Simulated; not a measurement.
## Geometry relaxation, with input and output: CH9AlSi (part 1 of 2)

The run: geometry relaxation of CH9AlSi. Method and program: RKS PBE0-D4/6-31G*.

The input holds or restrains some coordinates. It belongs to a series of runs on one base structure; here: pulled along the bonds that form and break, towards end A. Figures and captions count atoms from 1; the log counts them from 0 in places.

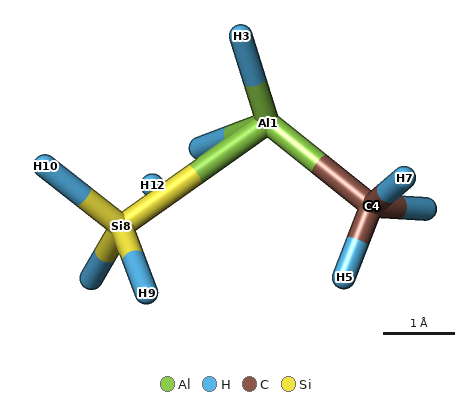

The starting structure (stick view, seen at a tilt; atoms are numbered from 1 in the order of the input). Sticks mark near contacts. Bond lengths as drawn: Al–C 1.97 Å, Al–H 1.56 to 1.91 Å, Al–Si 2.62 Å, C–H 1.11 Å and H–Si 1.46 Å.

**The input**
```yaml
crystal:
  periodic: [false, false, false]
  atoms:
    - { symbol: Al, position_ang: [0.0, 0.0, 0.0] }
    - { symbol: H, position_ang: [0.0, 0.0, 1.91] }
    - { symbol: H, position_ang: [1.351, 0.0, -0.78] }
    - { symbol: C, position_ang: [-1.706, 0.0, -0.985] }
    - { symbol: H, position_ang: [-2.2662, -0.9305, -0.7558] }
    - { symbol: H, position_ang: [-2.3102, 0.8797, -0.6796] }
    - { symbol: H, position_ang: [-1.5043, 0.0508, -2.0753] }
    - { symbol: Si, position_ang: [0.1095, -2.4839, 0.8261] }
    - { symbol: H, position_ang: [-0.6805, -3.3291, -0.0645] }
    - { symbol: H, position_ang: [1.4971, -2.9379, 0.8228] }
    - { symbol: H, position_ang: [-0.427, -2.571, 2.1812] }
    - { symbol: H, position_ang: [0.0428, -0.9718, 1.9763] }
basis:
  gaussian: { orbitals: "6-31G*" }
hamiltonian:
  xc: pbe0
  dispersion: d4
relax:
  f_tol: 0.15
  max_steps: 25
  restrain:
    - { distance: [0, 7], at: 3.52, k: 30.0 }
    - { distance: [11, 1], at: 1.86, k: 30.0 }
    - { distance: [0, 1], at: 1.56, k: 30.0 }
    - { distance: [11, 7], at: 1.46, k: 30.0 }
output:
  orbitals: {}
```

Launch command:
```bash
dft run input.yaml --threads 1 --pin off --max-ram 2048MiB --backend cpu --events-out ev --progress --plain --runs-dir out
```

**Log**
```
The last accepted step is kept in [file] (removed where the run ends without a failure and the disk answers)
Engine: dft, aarch64-unknown-linux-gnu
Functional definition: PBE0
  parameter a = 0.25
  parameter kappa = 0.804
  parameter beta = 0.06672455060314922
  exchange = (1 - a)*pbe_x(kappa = kappa, mu = beta*pi^2/3) + a*exact_x
  correlation = pbe_c(beta = beta)
816 factors; integrals over basis functions are off by at most 7.0e-4 eV
mean field evaluation 1: about -15641.3309 eV, gradient 4.1e1 eV
mean field evaluation 2: about -15637.2805 eV, gradient 5.2e1 eV
mean field evaluation 4: about -15645.8236 eV, gradient 1.3e0 eV
mean field evaluation 8: about -15645.8408 eV, gradient 2.5e-2 eV
mean field -15645.84083020 eV, -574.9740453781 hartree, gradient 5.2e-5 eV, S^2 0.000000; 0 other end points of the search recorded, 0 dependent functions left out
the calculation of the forces begins
reference -15645.84086377 eV, -574.9740466115 hartree; 21, 21 occupied and 50, 50 virtual orbitals, 816 factors
relax step   1: F+E_penalty+E_count = -15646.03924820 eV  Δ(F+E_penalty+E_count) = +0.000e0 eV  max|allowed force component| = 2.311e0 eV/Å  E_restraint = 28.65438810 eV  max|allowed force component, restraints' pulls added| = 3.478e1 eV/Å  Δτ_max = 0.0000 Å  (23 SCF iters, accepted)
  distance Al 0 - Si 7 = 2.6200 Å
  distance H 11 - H 1 = 0.9750 Å
  distance Al 0 - H 1 = 1.9100 Å
  distance H 11 - Si 7 = 1.9010 Å
these checks for a lower state are left out or cut short: starts, cluster_reference, orbital_swaps, neighbouring_geometries, increment
816 factors; integrals over basis functions are off by at most 6.9e-4 eV
mean field evaluation 16: about -15644.3537 eV, gradient 1.1e1 eV
mean field -15645.41712665 eV, -574.9584745599 hartree, gradient 6.2e-5 eV, S^2 0.000000; 0 other end points of the search recorded, 0 dependent functions left out
the calculation of the forces begins
reference -15645.41716069 eV, -574.9584758106 hartree; 21, 21 occupied and 50, 50 virtual orbitals, 816 factors
relax step   2: F+E_penalty+E_count = -15645.60185473 eV  Δ(F+E_penalty+E_count) = +4.374e-1 eV  max|allowed force component| = 2.746e0 eV/Å  E_restraint = 12.67227721 eV  max|allowed force component, restraints' pulls added| = 2.255e1 eV/Å  Δτ_max = 0.1999 Å  (29 SCF iters, accepted)
  distance Al 0 - Si 7 = 2.8875 Å
  distance H 11 - H 1 = 1.3127 Å
  distance Al 0 - H 1 = 1.8102 Å
  distance H 11 - Si 7 = 1.7474 Å
these checks for a lower state are left out or cut short: starts, cluster_reference, orbital_swaps, neighbouring_geometries, increment
816 factors; integrals over basis functions are off by at most 6.8e-4 eV
mean field -15645.70885247 eV, -574.9691952860 hartree, gradient 2.0e-5 eV, S^2 0.000000; 0 other end points of the search recorded, 0 dependent functions left out
the calculation of the forces begins
reference -15645.70888728 eV, -574.9691965650 hartree; 21, 21 occupied and 50, 50 virtual orbitals, 816 factors
relax step   3: F+E_penalty+E_count = -15645.88687032 eV  Δ(F+E_penalty+E_count) = -2.850e-1 eV  max|allowed force component| = 2.686e0 eV/Å  E_restraint = 3.12429684 eV  max|allowed force component, restraints' pulls added| = 8.811e0 eV/Å  Δτ_max = 0.1990 Å  (28 SCF iters, accepted)
  distance Al 0 - Si 7 = 3.1563 Å
  distance H 11 - H 1 = 1.6473 Å
  distance Al 0 - H 1 = 1.6779 Å
  distance H 11 - Si 7 = 1.5899 Å
these checks for a lower state are left out or cut short: starts, cluster_reference, orbital_swaps, neighbouring_geometries, increment
816 factors; integrals over basis functions are off by at most 7.5e-4 eV
mean field evaluation 32: about -15646.5690 eV, gradient 5.5e-4 eV
mean field -15646.56903585 eV, -575.0008064422 hartree, gradient 1.0e-5 eV, S^2 0.000000; 0 other end points of the search recorded, 0 dependent functions left out
the calculation of the forces begins
reference -15646.56907138 eV, -575.0008077477 hartree; 21, 21 occupied and 50, 50 virtual orbitals, 816 factors
relax step   4: F+E_penalty+E_count = -15646.74239380 eV  Δ(F+E_penalty+E_count) = -8.555e-1 eV  max|allowed force component| = 2.087e0 eV/Å  E_restraint = 0.27767445 eV  max|allowed force component, restraints' pulls added| = 2.526e0 eV/Å  Δτ_max = 0.1949 Å  (25 SCF iters, accepted)
  distance Al 0 - Si 7 = 3.4003 Å
  distance H 11 - H 1 = 1.8424 Å
  distance Al 0 - H 1 = 1.5875 Å
  distance H 11 - Si 7 = 1.5159 Å
these checks for a lower state are left out or cut short: starts, cluster_reference, orbital_swaps, neighbouring_geometries, increment
816 factors; integrals over basis functions are off by at most 7.9e-4 eV
mean field -15647.41651031 eV, -575.0319505539 hartree, gradient 1.1e-5 eV, S^2 0.000000; 0 other end points of the search recorded, 0 dependent functions left out
the calculation of the forces begins
reference -15647.41654597 eV, -575.0319518646 hartree; 21, 21 occupied and 50, 50 virtual orbitals, 816 factors
relax step   5: F+E_penalty+E_count = -15647.58768680 eV  Δ(F+E_penalty+E_count) = -8.453e-1 eV  max|allowed force component| = 1.652e0 eV/Å  E_restraint = 0.11359342 eV  max|allowed force component, restraints' pulls added| = 1.560e0 eV/Å  Δτ_max = 0.1949 Å  (25 SCF iters, accepted)
  distance Al 0 - Si 7 = 3.4554 Å
  distance H 11 - H 1 = 1.8740 Å
  distance Al 0 - H 1 = 1.5809 Å
  distance H 11 - Si 7 = 1.5125 Å
these checks for a lower state are left out or cut short: starts, cluster_reference, orbital_swaps, neighbouring_geometries, increment
816 factors; integrals over basis functions are off by at most 7.8e-4 eV
mean field -15647.90299714 eV, -575.0498286154 hartree, gradient 7.8e-5 eV, S^2 0.000000; 0 other end points of the search recorded, 0 dependent functions left out
the calculation of the forces begins
reference -15647.90303291 eV, -575.0498299299 hartree; 21, 21 occupied and 50, 50 virtual orbitals, 816 factors
relax step   6: F+E_penalty+E_count = -15648.07066008 eV  Δ(F+E_penalty+E_count) = -4.830e-1 eV  max|allowed force component| = 9.732e-1 eV/Å  E_restraint = 0.06436271 eV  max|allowed force component, restraints' pulls added| = 8.531e-1 eV/Å  Δτ_max = 0.2000 Å  (22 SCF iters, accepted)
  distance Al 0 - Si 7 = 3.4740 Å
  distance H 11 - H 1 = 1.8794 Å
  distance Al 0 - H 1 = 1.5766 Å
  distance H 11 - Si 7 = 1.4991 Å
these checks for a lower state are left out or cut short: starts, cluster_reference, orbital_swaps, neighbouring_geometries, increment
816 factors; integrals over basis functions are off by at most 7.6e-4 eV
mean field -15648.08582791 eV, -575.0565475223 hartree, gradient 2.5e-5 eV, S^2 0.000000; 0 other end points of the search recorded, 0 dependent functions left out
the calculation of the forces begins
reference -15648.08586381 eV, -575.0565488413 hartree; 21, 21 occupied and 50, 50 virtual orbitals, 816 factors
relax step   7: F+E_penalty+E_count = -15648.24888705 eV  Δ(F+E_penalty+E_count) = -1.782e-1 eV  max|allowed force component| = 6.523e-1 eV/Å  E_restraint = 0.03112400 eV  max|allowed force component, restraints' pulls added| = 3.762e-1 eV/Å  Δτ_max = 0.2000 Å  (24 SCF iters, accepted)
  distance Al 0 - Si 7 = 3.5014 Å
  distance H 11 - H 1 = 1.8852 Å
  distance Al 0 - H 1 = 1.5702 Å
  distance H 11 - Si 7 = 1.4915 Å
these checks for a lower state are left out or cut short: starts, cluster_reference, orbital_swaps, neighbouring_geometries, increment
816 factors; integrals over basis functions are off by at most 7.6e-4 eV
mean field -15648.08754575 eV, -575.0566106516 hartree, gradient 5.4e-5 eV, S^2 0.000000; 0 other end points of the search recorded, 0 dependent functions left out
the calculation of the forces begins
reference -15648.08758159 eV, -575.0566119688 hartree; 21, 21 occupied and 50, 50 virtual orbitals, 816 factors
relax step   8: F+E_penalty+E_count = -15648.24997399 eV  Δ(F+E_penalty+E_count) = -1.087e-3 eV  max|allowed force component| = 6.667e-1 eV/Å  E_restraint = 0.01727071 eV  max|allowed force component, restraints' pulls added| = 9.629e-2 eV/Å  Δτ_max = 0.0568 Å  (21 SCF iters, accepted)
  distance Al 0 - Si 7 = 3.5139 Å
  distance H 11 - H 1 = 1.8824 Å
  distance Al 0 - H 1 = 1.5670 Å
  distance H 11 - Si 7 = 1.4837 Å
816 factors; integrals over basis functions are off by at most 7.6e-4 eV
mean field evaluation 64: about -15648.0486 eV, gradient 2.8e0 eV
```

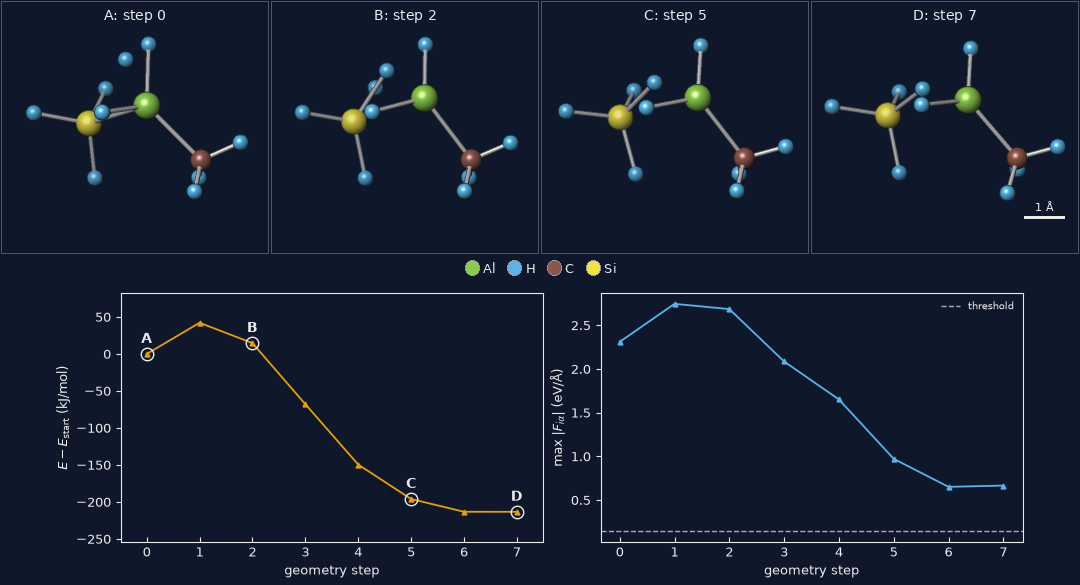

Frames of the restrained relaxation (ball-and-stick view, seen at a tilt) above the curves, on which the letters mark them (the first geometry is step 0 here and step 1 in the log).

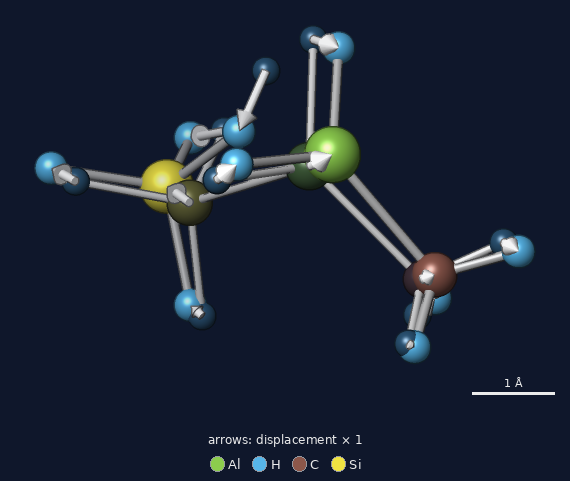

Start (faint) and end (solid) with the displacements as white arrows, at true length (ball-and-stick view, seen at a tilt). The two geometries are laid on each other by the best rigid fit. The atom that moves furthest after the best rigid fit is H12 (0.84 Å). Largest moves by element: H 0.84 Å, Si 0.58 Å, Al 0.41 Å, C 0.21 Å. Among the contacts that change: Al1–Si8 2.620 → 3.514 Å, Si8–H12 1.901 → 1.484 Å, Al1–H2 1.910 → 1.567 Å, Al1–H3 1.560 → 1.598 Å. New bonds form: Si8–H12 (1.90 → 1.48 Å). Bonds break: Al1–Si8 (2.62 → 3.51 Å). Among the angles that change: H5–C4–H6 109.4° → 106.3°, Al1–C4–H7 109.5° → 112.3°, Al1–C4–H6 109.5° → 111.8°. The energy falls by 213.3 kJ/mol in 7 geometry steps. Largest force component: 2.3 eV/Å at the start, 0.67 eV/Å at the end. (Atoms are counted from 1 in the order of the input.)

The PBE0-D4/6-31G* relaxation behind this (12 atoms in its input) needed 31 s on one thread of Arm Neoverse V1, with a peak memory of 0.15 GiB. The host was shared, so the time is rough. The program was a development build.
